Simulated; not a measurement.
Run report: C, molecular dynamics (part 1 of 5)

C (slab, 19 atoms in the cell), computed with DFT PBE, scalar-relativistic, plane waves, PAW, PAW set soft_1, spin-polarised.

One setting was made poor on purpose. It belongs to a series of runs on one base structure; here: dynamics from the last frame of the run before. Figures and captions count atoms from 1; the log counts them from 0 in places.

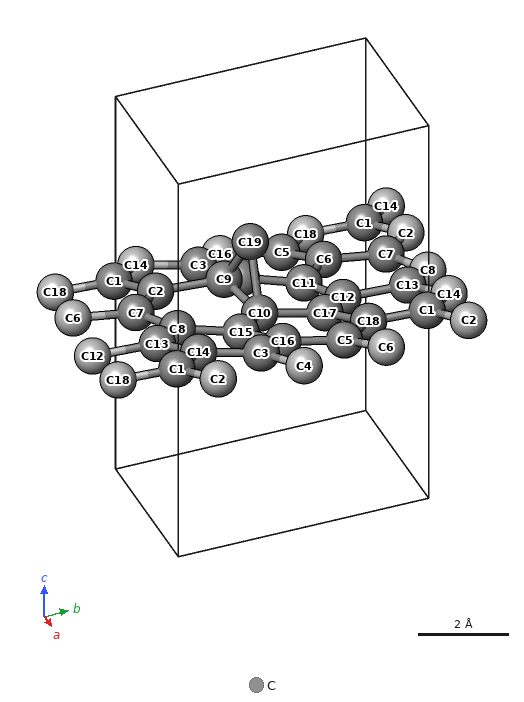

*The structure as given in the input (ball-and-stick view of the cell of the calculation, with the vacuum cut short, seen slightly off an axis; neighbours outside the cell are drawn fainter; atoms are numbered from 1 in the order of the input). An atom can appear more than once, as a periodic image.*

Near neighbours in the periodic cell (some may lie outside the picture): C has 3 C at 1.32 to 1.57 Å; C has 4 C at 1.43 to 1.61 Å; C has 2 C at 1.46 to 1.61 Å.

**Input file**
```yaml
accuracy: low
crystal:
  lattice:
    - [7.398, 0.0, 0.0]
    - [-3.699, 6.406856, 0.0]
    - [0.0, 0.0, 11.0]
  atoms:
    - { symbol: C, position: [0.00044815, -0.00607865, 0.10244029] }
    - { symbol: C, position: [0.22050501, 0.10432207, 0.10832061] }
    - { symbol: C, position: [0.00340629, 0.33021753, 0.09500785] }
    - { symbol: C, position: [0.22313075, 0.44674229, 0.09436411] }
    - { symbol: C, position: [-0.00320484, 0.6646325, 0.07997212] }
    - { symbol: C, position: [0.22548702, 0.77418661, 0.09357212] }
    - { symbol: C, position: [0.33471, -0.00344961, 0.09774114] }
    - { symbol: C, position: [0.5545914, 0.10814974, 0.09048373] }
    - { symbol: C, position: [0.34004913, 0.3479449, 0.125553] }
    - { symbol: C, position: [0.55461298, 0.4364081, 0.08293799] }
    - { symbol: C, position: [0.3367192, 0.66811922, 0.07781132] }
    - { symbol: C, position: [0.55711181, 0.76866674, 0.07535075] }
    - { symbol: C, position: [0.66868122, -0.00050253, 0.09373703] }
    - { symbol: C, position: [0.88349954, 0.11052893, 0.10128978] }
    - { symbol: C, position: [0.67270861, 0.33192417, 0.07764088] }
    - { symbol: C, position: [0.89221702, 0.44431128, 0.08449691] }
    - { symbol: C, position: [0.66433903, 0.66950056, 0.07542221] }
    - { symbol: C, position: [0.89408988, 0.78623627, 0.08500498] }
    - { symbol: C, position: [0.49136704, 0.4150617, 0.22430788], spin: 1.0 }
magnetization:
  spin_polarized: true
basis:
  ecutwfc: 200.0
kpoints:
  mp_grid: { grid: [2, 2, 1] }
hamiltonian:
  xc: pbe
  pseudopotentials: { kind: paw, paw: { folder: soft_1 } }
scf:
  occupations: { method: fermi_dirac, width: 0.05 }
  lower_state_search: "off"
  max_iter: 98
md:
  timestep: 1
  n_steps: 70
  ensemble: nvt_nose_hoover
  temperature: 1800.0
  initial_velocities: maxwell_boltzmann
  seed: 78377
  nose_hoover: { tau: 200.0, chain_length: 5 }
```

Machine: 1 thread of Arm Neoverse V2, 24 GiB of memory available, shared host.

Command:
```bash
dft run input.yaml --threads 1 --pin off --max-ram 3072MiB --backend cpu --events-out ev --progress --plain --runs-dir out
```

**Log**
```
Warning: md: disabling space-group detection — thermal motion breaks the input geometry's symmetry, so no spatial operation reduces the k-mesh or symmetrises the density; time reversal is kept, so that k and −k are solved as one point where they differ and the mesh holds both, and exact exchange and, on two spinor components, a DFT+U term hold to it where the run has them: on two components no moment then forms, and a state that bears one, which a typed moment (crystal.atoms[].spin; refused beside efield: under a hybrid functional) reaches, can lie lower, under hf by electronvolts; crystal.symmetry.detect: false (a key that needs symmetry detection or time reversal refuses this as the deck is read) with time_reversal: false beside it drops time reversal too
Warning: basis.ecutwfc = 200 eV is below the records' recommended 420 eV, and the density's cutoff is lower with it unless basis.ecutrho_ratio is high enough to keep the records' density cutoff: compare with a run at a higher cutoff
Engine: dft, aarch64-unknown-linux-gnu
Pseudopotentials: kind: paw
Pseudopotential: C, paw, valence charge 4, recommended cutoff 420 eV (normal), [file]
Functional definition: PBE
  parameter kappa = 0.804
  parameter beta = 0.06672455060314922
  exchange = pbe_x(kappa = kappa, mu = beta*pi^2/3)
  correlation = pbe_c(beta = beta)
Crystal: 19 atoms, lattice volume = 521.377 Å³
Basis set: ecut = 200 eV, 3379 PW (Γ), exchange–correlation on 72×72×108 points (8 copies of the dense FFT grid, shifted against one another)
Bands: 58, of which v1, the nominal top of the filled ones, is band 38 counted from 1 (37 counted from 0)
Symmetry: 1 space group operations
k-points: 4
Non-local potential: C, projectors of the file, l = 0: 2, l = 1: 2, l = 2: 1
PAW form: soft (Blöchl's): semilocal exchange-correlation on the pseudo side does not see the compensation charge
PAW one-centre angular grid: C, 110 points (default); XC on 64 Gauss nodes
Initial density: superposition of atomic densities (neutral atoms: chi_scale 0, normalization atom)
Starting moments: Σ|m| = 1 μB on 1 of 19 sites
Initial wavefunctions: pseudopotential atomic-orbital guess
Functional: x = pbe(κ = 0.804, μ = 0.2195149727645171), c = pbe(β = 0.06672455060314922)
SCF iter   1: F=—  HF=-4735.351076 eV  |F-HF|=—  |Δ(HF+E_count)|=         —  Δρ=3.75e-2 (↑3.75e-2 ↓3.72e-2)  dr2=2.04e1  dr2_m=2.04e-1  M=0.181 μB ∫|m|=0.328 μB  β_m=0.30  ethr=3.10e-3  ⟨swp⟩=9.1  Hψ=2710  notcnv=0  defer=57
preconditioner: auto → Resta (q_TF=auto, 1.979 Å⁻¹)  ε∞=1.8  [insulator: Δε(μ)=0.252 eV  Ē_g=15.697 eV  σ=0.050 eV  W_gap=0.52  n_scr=72 (ndim 8)  ℏωp=14.2 eV  f_vac=0.599  D(μ)=3.20/eV (n_scr^D=8)  ε∞_Penn≈1.8  vacuum switching on, ρ_ref=1.8e-2 e/Å³]
spin=Collinear: Resta preconditioning applied to the charge; magnetization (m = ρ↑ − ρ↓) channel mixes plain (no charge-response kernel on spin).
SCF iter   2: F=—  HF=-4731.324885 eV  |F-HF|=—  |Δ(HF+E_count)|=    4.03e0  Δρ=2.57e-2 (↑2.46e-2 ↓2.57e-2)  dr2=8.71e0  dr2_m=6.14e-2  M=0.377 μB ∫|m|=0.518 μB  β_m=0.30  ethr=3.10e-3  ⟨swp⟩=2.1  Hψ=845  notcnv=0  defer=109
preconditioner: auto → LDOS  [metal: Δε(μ)=0.037 eV  Ē_g=15.358 eV  σ=0.050 eV  W_gap=0.18  n_scr=72 (ndim 8)  ℏωp=14.2 eV  f_vac=0.609  D(μ)=4.14/eV (n_scr^D=22)]
spin=Collinear: LDOS preconditioning applied to the charge; magnetization (m = ρ↑ − ρ↓) channel mixes plain (no charge-response kernel on spin).
SCF iter   3: F=—  HF=-4728.941687 eV  |F-HF|=—  |Δ(HF+E_count)|=    2.38e0  Δρ=1.35e-2 (↑1.35e-2 ↓9.66e-3)  dr2=4.07e0  dr2_m=1.00e-1  M=0.943 μB ∫|m|=0.994 μB  β_m=1.00  ethr=3.10e-3  ⟨swp⟩=4.0  Hψ=924  notcnv=0  defer=108
SCF iter   4: F=—  HF=-4728.338067 eV  |F-HF|=—  |Δ(HF+E_count)|=   6.04e-1  Δρ=4.81e-3 (↑4.46e-3 ↓4.81e-3)  dr2=3.18e-1  dr2_m=1.50e-2  M=0.502 μB ∫|m|=0.656 μB  β_m=0.30  ethr=3.10e-3  ⟨swp⟩=2.9  Hψ=635  notcnv=0  defer=104
SCF iter   5: F=—  HF=-4728.317583 eV  |F-HF|=—  |Δ(HF+E_count)|=   2.05e-2  Δρ=2.70e-3 (↑2.40e-3 ↓2.70e-3)  dr2=9.64e-2  dr2_m=6.59e-3  M=0.524 μB ∫|m|=0.672 μB  β_m=0.30  ethr=4.18e-4  ⟨swp⟩=4.1  Hψ=786  notcnv=0  defer=104
SCF iter   6: F=—  HF=-4728.384647 eV  |F-HF|=—  |Δ(HF+E_count)|=   6.71e-2  Δρ=1.65e-3 (↑1.65e-3 ↓1.61e-3)  dr2=6.45e-3  dr2_m=9.81e-3  M=0.454 μB ∫|m|=0.604 μB  β_m=0.30  ethr=1.27e-4  ⟨swp⟩=4.2  Hψ=741  notcnv=0  defer=103
SCF iter   7: F=—  HF=-4728.409887 eV  |F-HF|=—  |Δ(HF+E_count)|=   2.52e-2  Δρ=1.26e-3 (↑1.09e-3 ↓1.26e-3)  dr2=1.46e-3  dr2_m=6.16e-3  M=0.438 μB ∫|m|=0.592 μB  β_m=0.30  ethr=8.49e-6  ⟨swp⟩=2.2  Hψ=717  notcnv=0  defer=107
SCF iter   8: F=—  HF=-4728.417388 eV  |F-HF|=—  |Δ(HF+E_count)|=   7.50e-3  Δρ=1.28e-3 (↑1.28e-3 ↓1.00e-3)  dr2=1.73e-3  dr2_m=6.08e-3  M=0.400 μB ∫|m|=0.561 μB  β_m=0.30  ethr=1.92e-6  ⟨swp⟩=2.0  Hψ=718  notcnv=0  defer=107
SCF iter   9: F=—  HF=-4728.421067 eV  |F-HF|=—  |Δ(HF+E_count)|=   3.68e-3  Δρ=9.14e-4 (↑9.14e-4 ↓8.76e-4)  dr2=2.00e-4  dr2_m=3.78e-3  M=0.388 μB ∫|m|=0.552 μB  β_m=0.30  ethr=1.92e-6  ⟨swp⟩=2.5  Hψ=726  notcnv=0  defer=107
SCF iter  10: F=—  HF=-4728.423523 eV  |F-HF|=—  |Δ(HF+E_count)|=   2.46e-3  Δρ=9.41e-4 (↑9.41e-4 ↓7.18e-4)  dr2=6.01e-4  dr2_m=3.26e-3  M=0.367 μB ∫|m|=0.534 μB  β_m=0.30  ethr=2.64e-7  ⟨swp⟩=2.2  Hψ=695  notcnv=0  defer=107
SCF iter  11: F=—  HF=-4728.425371 eV  |F-HF|=—  |Δ(HF+E_count)|=   1.85e-3  Δρ=7.88e-4 (↑7.88e-4 ↓6.28e-4)  dr2=2.80e-4  dr2_m=2.38e-3  M=0.353 μB ∫|m|=0.521 μB  β_m=0.30  ethr=2.64e-7  ⟨swp⟩=2.4  Hψ=696  notcnv=0  defer=107
Mixer restart at iter 11: flushing history
spin-set hold released at iteration 11 (site moments contracting): the magnetisation degrees of freedom join the quasi-Newton model from the next iteration; the mixer history was flushed
SCF iter  12: F=—  HF=-4728.426960 eV  |F-HF|=—  |Δ(HF+E_count)|=   1.59e-3  Δρ=8.65e-4 (↑8.65e-4 ↓5.17e-4)  dr2=1.39e-3  dr2_m=2.23e-3  M=0.332 μB ∫|m|=0.503 μB  β_m=0.65  ethr=2.64e-7  ⟨swp⟩=2.1  Hψ=664  notcnv=0  defer=107
SCF iter  13: F=—  HF=-4728.429072 eV  |F-HF|=—  |Δ(HF+E_count)|=   2.11e-3  Δρ=9.61e-4 (↑9.61e-4 ↓3.75e-4)  dr2=4.19e-3  dr2_m=1.98e-3  M=0.303 μB ∫|m|=0.476 μB  β_m=0.36  ethr=2.64e-7  ⟨swp⟩=2.4  Hψ=678  notcnv=0  defer=107
SCF iter  14: F=—  HF=-4728.430719 eV  |F-HF|=—  |Δ(HF+E_count)|=   1.65e-3  Δρ=7.21e-4 (↑7.21e-4 ↓2.79e-4)  dr2=3.12e-3  dr2_m=1.05e-3  M=0.264 μB ∫|m|=0.422 μB  β_m=0.62  ethr=2.64e-7  ⟨swp⟩=3.0  Hψ=818  notcnv=0  defer=107
SCF iter  15: F=—  HF=-4728.432292 eV  |F-HF|=—  |Δ(HF+E_count)|=   1.57e-3  Δρ=2.85e-4 (↑2.85e-4 ↓1.56e-4)  dr2=3.48e-4  dr2_m=1.93e-4  M=0.204 μB ∫|m|=0.340 μB  β_m=0.73  ethr=2.64e-7  ⟨swp⟩=3.1  Hψ=993  notcnv=0  defer=107
SCF iter  16: F=—  HF=-4728.433129 eV  |F-HF|=—  |Δ(HF+E_count)|=   8.38e-4  Δρ=7.52e-5 (↑7.52e-5 ↓6.22e-5)  dr2=3.86e-5  dr2_m=1.34e-5  M=0.163 μB ∫|m|=0.287 μB  β_m=0.80  ethr=2.64e-7  ⟨swp⟩=3.0  Hψ=835  notcnv=0  defer=107
SCF iter  17: F=—  HF=-4728.431675 eV  |F-HF|=—  |Δ(HF+E_count)|=   1.45e-3  Δρ=3.56e-5 (↑3.56e-5 ↓3.41e-5)  dr2=8.08e-6  dr2_m=4.45e-6  M=0.151 μB ∫|m|=0.272 μB  β_m=0.90  ethr=5.08e-8  ⟨swp⟩=2.4  Hψ=736  notcnv=0  defer=108
SCF iter  18: F=—  HF=-4728.431695 eV  |F-HF|=—  |Δ(HF+E_count)|=   2.00e-5  Δρ=2.35e-5 (↑2.35e-5 ↓2.22e-5)  dr2=3.88e-6  dr2_m=1.98e-6  M=0.149 μB ∫|m|=0.267 μB  β_m=0.95  ethr=1.06e-8  ⟨swp⟩=2.0  Hψ=667  notcnv=0  defer=108
SCF iter  19: F=—  HF=-4728.431702 eV  |F-HF|=—  |Δ(HF+E_count)|=   6.80e-6  Δρ=1.57e-5 (↑1.57e-5 ↓1.33e-5)  dr2=1.37e-6  dr2_m=7.98e-7  M=0.147 μB ∫|m|=0.262 μB  β_m=0.98  ethr=5.10e-9  ⟨swp⟩=2.0  Hψ=668  notcnv=0  defer=108
SCF iter  20: F=—  HF=-4728.431706 eV  |F-HF|=—  |Δ(HF+E_count)|=   3.59e-6  Δρ=8.78e-6 (↑7.37e-6 ↓8.78e-6)  dr2=3.66e-7  dr2_m=2.62e-7  M=0.144 μB ∫|m|=0.256 μB  β_m=0.99  ethr=1.80e-9  ⟨swp⟩=3.2  Hψ=838  notcnv=0  defer=108
SCF iter  21: F=—  HF=-4728.431707 eV  |F-HF|=—  |Δ(HF+E_count)|=   1.37e-6  Δρ=6.28e-6 (↑4.93e-6 ↓6.28e-6)  dr2=1.17e-7  dr2_m=1.34e-7  M=0.142 μB ∫|m|=0.253 μB  β_m=0.99  ethr=4.81e-10  ⟨swp⟩=3.1  Hψ=774  notcnv=0  defer=108
SCF iter  22: F=—  HF=-4728.431708 eV  |F-HF|=—  |Δ(HF+E_count)|=   1.04e-6  Δρ=6.78e-6 (↑6.78e-6 ↓3.37e-6)  dr2=2.09e-7  dr2_m=1.01e-7  M=0.141 μB ∫|m|=0.250 μB  β_m=1.00  ethr=1.32e-10  ⟨swp⟩=5.0  Hψ=1608  notcnv=0
iter 23 did not close the SCF: its close was put off for a magnetic moment that had not settled (scf_convergence_deferred on its scf_iter line)
SCF iter  23: F=-4728.431709 eV  HF=-4728.431709 eV  |F-HF|=1.62e-8  |Δ(HF+E_count)|=   8.20e-7  Δρ=2.00e-6 (↑1.74e-6 ↓2.00e-6)  dr2=1.30e-8  dr2_m=1.43e-8  M=0.138 μB ∫|m|=0.246 μB  β_m=1.00  ethr=1.32e-10  ⟨swp⟩=2.0  Hψ=1735  notcnv=0
iter 24 did not close the SCF: its close was put off for a magnetic moment that had not settled (scf_convergence_deferred on its scf_iter line)
SCF iter  24: F=-4728.431709 eV  HF=-4728.431709 eV  |F-HF|=2.25e-9  |Δ(HF+E_count)|=   6.74e-8  Δρ=1.85e-6 (↑1.85e-6 ↓1.07e-6)  dr2=1.49e-8  dr2_m=8.39e-9  M=0.138 μB ∫|m|=0.246 μB  β_m=1.00  ethr=1.71e-11  ⟨swp⟩=1.4  Hψ=1370  notcnv=0
iter 25 did not close the SCF: its close was put off for a magnetic moment that had not settled (scf_convergence_deferred on its scf_iter line)
SCF iter  25: F=-4728.431709 eV  HF=-4728.431709 eV  |F-HF|=2.01e-9  |Δ(HF+E_count)|=   4.19e-8  Δρ=1.02e-6 (↑1.02e-6 ↓6.79e-7)  dr2=3.77e-9  dr2_m=2.79e-9  M=0.138 μB ∫|m|=0.245 μB  β_m=1.00  ethr=1.71e-11  ⟨swp⟩=1.5  Hψ=1339  notcnv=0
iter 26 did not close the SCF: its close was put off for a magnetic moment that had not settled (scf_convergence_deferred on its scf_iter line)
SCF iter  26: F=-4728.431709 eV  HF=-4728.431709 eV  |F-HF|=9.38e-10  |Δ(HF+E_count)|=   1.74e-8  Δρ=6.03e-7 (↑4.37e-7 ↓6.03e-7)  dr2=3.21e-9  dr2_m=6.22e-10  M=0.137 μB ∫|m|=0.245 μB  β_m=0.87  ethr=4.96e-12  ⟨swp⟩=1.0  Hψ=1434  notcnv=0
iter 27 did not close the SCF: its close was put off for a magnetic moment that had not settled (scf_convergence_deferred on its scf_iter line)
[...]
  greatest PAW one-centre occupation: 0.720 electrons in one spin orbital (limit 2), on the C atom at site 18 (counted from 0), in its partial waves of l = 0
md step     0: t =     0.00 fs  T =  1800.0 K  F+E_penalty+E_count = -4728.43170918 eV  E_kin = 4.188024 eV  conserved = -4724.24368521 eV  (28 SCF iters)
Initial density: handed on by an earlier stage of this run
Starting moments: Σ|m| = 1 μB on 1 of 19 sites; this step starts from the density that it was given
Initial wavefunctions: those handed on with the density
preconditioner: auto → LDOS  [metal: Δε(μ)=0.112 eV  Ē_g=14.179 eV  σ=0.050 eV  W_gap=0.49  n_scr=72 (ndim 8)  ℏωp=14.2 eV  f_vac=0.638  D(μ)=3.25/eV (n_scr^D=8)]
spin=Collinear: LDOS preconditioning applied to the charge; magnetization (m = ρ↑ − ρ↓) channel mixes plain (no charge-response kernel on spin).
md step     1: t =     1.00 fs  T =  1804.0 K  F+E_penalty+E_count = -4728.44183719 eV  E_kin = 4.197393 eV  conserved = -4724.24444379 eV  (17 SCF iters)
[... from here on the SCF iterations and repeated set-up lines of each step are left out, up to the last step ...]
md step     2: t =     2.00 fs  T =  1738.5 K  F+E_penalty+E_count = -4728.28789438 eV  E_kin = 4.044913 eV  conserved = -4724.24298163 eV  (16 SCF iters)
md step     3: t =     3.00 fs  T =  1613.5 K  F+E_penalty+E_count = -4727.99340553 eV  E_kin = 3.754090 eV  conserved = -4724.23932349 eV  (22 SCF iters)
md step     4: t =     4.00 fs  T =  1453.1 K  F+E_penalty+E_count = -4727.61520760 eV  E_kin = 3.380817 eV  conserved = -4724.23442475 eV  (23 SCF iters)
md step     5: t =     5.00 fs  T =  1288.7 K  F+E_penalty+E_count = -4727.22833687 eV  E_kin = 2.998435 eV  conserved = -4724.22998980 eV  (13 SCF iters)
md step     6: t =     6.00 fs  T =  1148.9 K  F+E_penalty+E_count = -4726.90051902 eV  E_kin = 2.673172 eV  conserved = -4724.22752239 eV  (13 SCF iters)
md step     7: t =     7.00 fs  T =  1050.1 K  F+E_penalty+E_count = -4726.67014875 eV  E_kin = 2.443165 eV  conserved = -4724.22728338 eV  (21 SCF iters)
md step     8: t =     8.00 fs  T =   994.6 K  F+E_penalty+E_count = -4726.54200009 eV  E_kin = 2.314161 eV  conserved = -4724.22830477 eV  (18 SCF iters)
md step     9: t =     9.00 fs  T =   976.5 K  F+E_penalty+E_count = -4726.50064129 eV  E_kin = 2.271923 eV  conserved = -4724.22939528 eV  (14 SCF iters)
md step    10: t =    10.00 fs  T =   988.0 K  F+E_penalty+E_count = -4726.52778399 eV  E_kin = 2.298670 eV  conserved = -4724.23005331 eV  (13 SCF iters)
md step    11: t =    11.00 fs  T =  1023.4 K  F+E_penalty+E_count = -4726.61043535 eV  E_kin = 2.381150 eV  conserved = -4724.23054625 eV  (13 SCF iters)
md step    12: t =    12.00 fs  T =  1078.0 K  F+E_penalty+E_count = -4726.73794388 eV  E_kin = 2.508174 eV  conserved = -4724.23141938 eV  (15 SCF iters)
md step    13: t =    13.00 fs  T =  1144.8 K  F+E_penalty+E_count = -4726.89449362 eV  E_kin = 2.663581 eV  conserved = -4724.23302511 eV  (13 SCF iters)
md step    14: t =    14.00 fs  T =  1212.6 K  F+E_penalty+E_count = -4727.05401671 eV  E_kin = 2.821335 eV  conserved = -4724.23533498 eV  (14 SCF iters)
```
